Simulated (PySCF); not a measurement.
# Single-point calculation, with input and output: SiO

The run: single-point calculation of SiO. Method and program: RKS-based r2SCAN, Si def2-TZVP, O def2-TZVP; non-relativistic Hamiltonian; density fitting (PySCF 2.14.0).

The geometry comes from this level: PBE0.

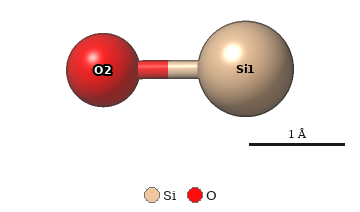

Figure 1. The structure as given in the input (ball-and-stick view, seen on its broad side; atoms are numbered from 1 in the order of the input). Bond lengths as drawn: O–Si 1.51 Å.

**Key numbers**

```tsv
quantity	value
outcome	converged
total energy	−364.698196 hartree
HOMO	−7.70 eV
LUMO	−2.64 eV
dipole moment	2.87 D
hardware	4 threads of Arm Neoverse V1, 112 GiB of memory available, shared host
wall time	2.9 s (CPU time 9.2 s)
peak memory	0.6 GiB
```

**Input**
```python
from pyscf import gto, scf, dft
mol = gto.M(atom='''
Si     0.000000    -0.000000    -0.548825
O      0.000000     0.000000     0.959957''',
    basis={'Si': 'def2-TZVP', 'O': 'def2-TZVP'},
    charge=0, spin=0)
mf = dft.RKS(mol, xc='R2SCAN')
mf.grids.atom_grid = (90, 434)
aux = {'Si': 'def2-universal-JKFIT', 'O': 'def2-universal-JKFIT'}
mf = mf.density_fit(auxbasis=aux)
mf.conv_tol = 1e-09
mf.diis_space = 10
mf.max_cycle = 60
mf.verbose = 4
mf.kernel()
```

The script is an equivalent of the set-up of the self-consistent field. The run itself was carried out by a driver, which started from the orbitals of the step before it where there was one and computed the further properties.

Launched with:
```bash
OMP_NUM_THREADS=4 python axn.py task.json out
```

**The program's output**
```
init E= -364.697472332846
  HOMO = -0.281472347040461  LUMO = -0.0965529444706371  gap/eV = 5.03191
cycle= 1 E= -364.698041090445  delta_E= -0.000569  |g|= 0.0242  |ddm|= 0.105
  HOMO = -0.286123626173331  LUMO = -0.0974256350647282  gap/eV = 5.13473
cycle= 2 E= -364.696442758538  delta_E= 0.0016  |g|= 0.0898  |ddm|= 0.0599
  HOMO = -0.28313597582757  LUMO = -0.0970115426445198  gap/eV = 5.06470
cycle= 3 E= -364.698185170104  delta_E= -0.00174  |g|= 0.00631  |ddm|= 0.0403
  HOMO = -0.283122917616408  LUMO = -0.0971699009849876  gap/eV = 5.06004
cycle= 4 E= -364.698195892852  delta_E= -1.07e-05  |g|= 0.000371  |ddm|= 0.00485
  HOMO = -0.283056654507104  LUMO = -0.0971268190254382  gap/eV = 5.05941
cycle= 5 E= -364.698195917507  delta_E= -2.47e-08  |g|= 0.000104  |ddm|= 0.000358
  HOMO = -0.283056156383857  LUMO = -0.0971233787430918  gap/eV = 5.05949
cycle= 6 E= -364.698195919914  delta_E= -2.41e-09  |g|= 1.47e-05  |ddm|= 7.25e-05
  HOMO = -0.28306179757967  LUMO = -0.0971274912666809  gap/eV = 5.05953
```

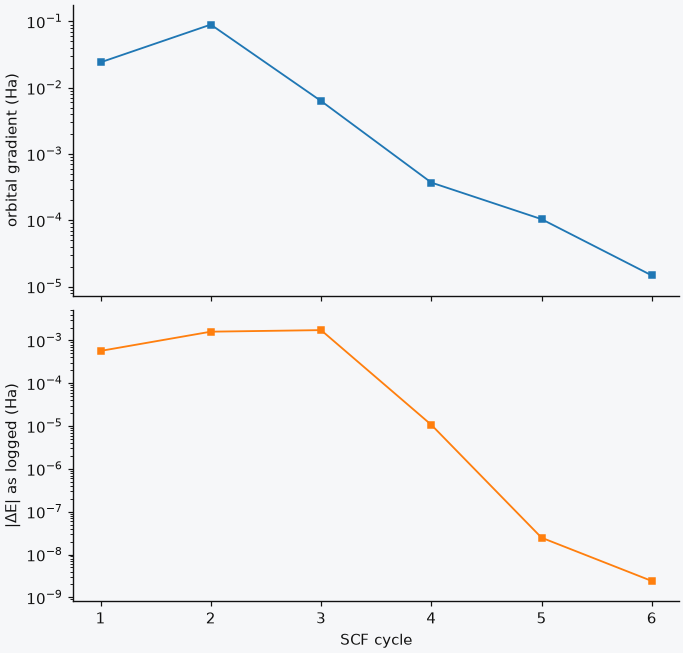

Figure 2. Convergence of the self-consistent field: orbital gradient and size of the energy change against the SCF cycle. The residual comes down, with one marked jump up, by a factor of about 4, at step 2.

```
Extra cycle  E= -364.698195919764  delta_E= 1.51e-10  |g|= 3.1e-05  |ddm|= 2.65e-05
converged SCF energy = -364.698195919764
```
